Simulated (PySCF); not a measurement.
## Electronic structure of C$_{4}$H$_{8}$BrFGe in real space

```xyz
15

F     2.5105    1.2752   -1.1179
C     2.4209    0.2836   -0.1891
Br    2.1539    1.0975    1.5667
Ge    0.8273   -0.8687   -0.5905
C    -0.7647    0.2618   -0.6120
C    -1.4735    0.5657    0.6794
C    -2.1151   -0.3327   -0.3198
H     3.3922   -0.2142   -0.1490
H     0.7733   -1.8952    0.5069
H     1.1177   -1.5540   -1.9018
H    -0.7441    1.0598   -1.3457
H    -1.0939    0.1228    1.5901
H    -1.8750    1.5581    0.8182
H    -2.9620    0.0356   -0.8792
H    -2.1718   -1.3874   -0.0895
```

Geometry: GFN2-xTB.

Level of theory: wB97X-D/def2-SVPD, SCF density, gas phase (PySCF).

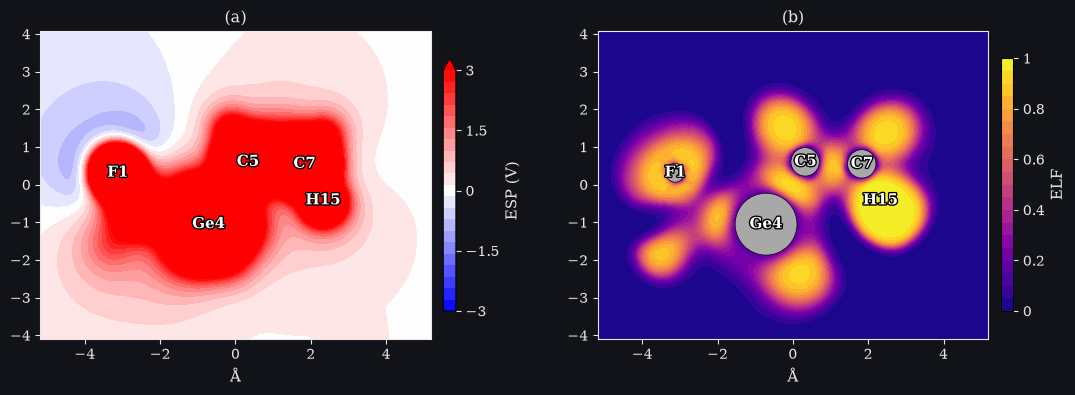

Figure 1. (a) molecular electrostatic potential; (b) ELF on the plane of atoms C5, C7 and H15. Grey discs cover the atomic cores in the ELF map.

What does the map show?

The plane passes through F, Ge, C and H nuclei. C–C (1.50 Å): the ELF peaks at about 0.85 between the atoms, as expected for a shared electron pair. C–Ge (1.95 Å): the ELF peaks at about 0.95 in the valence shell of C, 0.7 Å from its nucleus, and is about 0.70 at the midpoint. C–H (1.08 Å): the ELF climbs to about 1 towards the hydrogen, as it does in any bond to H; a covalent bond by its length. The ELF also peaks beside F1, away from the bonds: lone-pair regions. In this plane, outside the dense part of the molecule, the potential is most negative (−0.8 V) near F1.

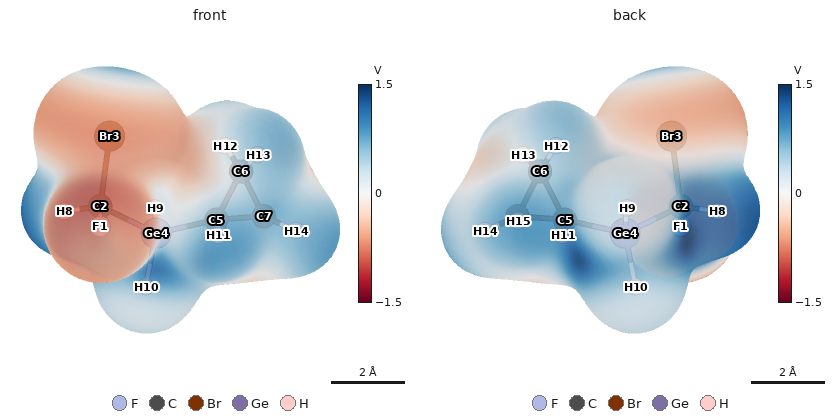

Figure 2. The electrostatic potential painted on the density surface at 0.002 e/bohr³, seen from the front and from behind; red is negative and blue positive.

Where is the surface potential most negative and most positive?

The most negative region (about −0.9 V) lies over F1, the most positive (about +1.3 V) over Ge4. Br3 shows a σ-hole: about +0.6 V at the tip opposite its bond, against about −0.5 V on its flanks.

How polar is the molecule by this calculation?

Its dipole moment is 1.89 D.

Run time: the TDDFT wB97X-D/def2-SVPD run behind this (15 atoms in its input) needed 2.7 min of wall time on one thread of Arm Neoverse N1, with a peak memory of 1.1 GiB. The host was shared, so the time is rough.
